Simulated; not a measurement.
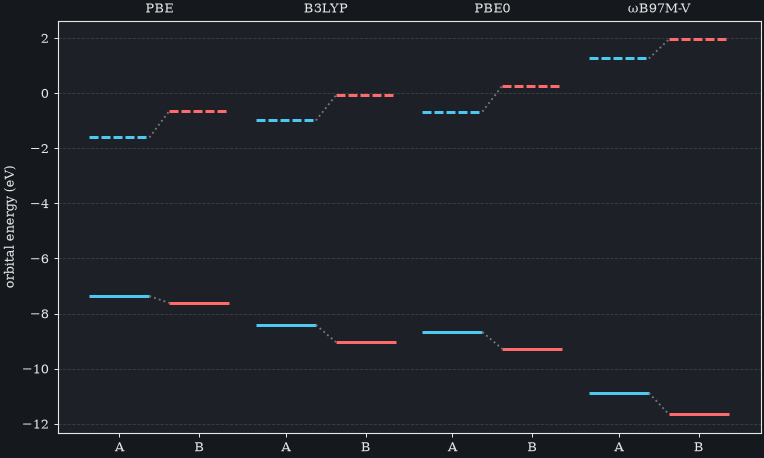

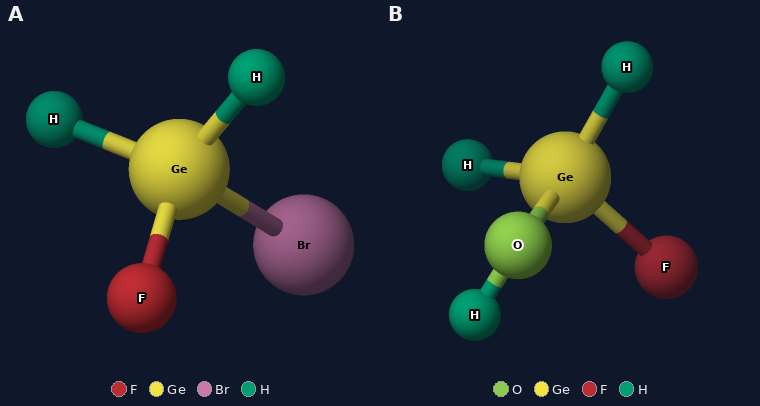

One change: A, GeH₂BrF (SMILES [F][GeH2][Br]), becomes B, GeH₃OF (SMILES [OH][GeH2][F]). Br on Ge is replaced by OH. HOMO (solid) and LUMO (dashed) computed in def2-TZVPP at PBE0-D4/def2-TZVP geometries, both minima by their frequencies, gas phase. Empty levels above zero depend strongly on the basis.

Question: What does the change do to HOMO and LUMO?

Answer: PBE: the HOMO falls by 0.25 eV, the LUMO rises by 0.97 eV, and the separation goes from 5.75 to 6.97 eV. B3LYP: the HOMO falls by 0.63 eV, the LUMO rises by 0.91 eV, and the separation goes from 7.42 to 8.96 eV. PBE0: the HOMO falls by 0.61 eV, the LUMO rises by 0.94 eV, and the separation goes from 8.00 to 9.56 eV. ωB97M-V: the HOMO falls by 0.77 eV, the LUMO rises by 0.69 eV, and the separation goes from 12.14 to 13.60 eV.

Question: Do the functionals agree on the effect?

Answer: They agree on the direction for both levels; the HOMO shift lies between −0.77 and −0.25 eV and the LUMO shift between 0.69 and 0.97 eV, while the separations themselves differ by up to 6.6 eV between functionals.
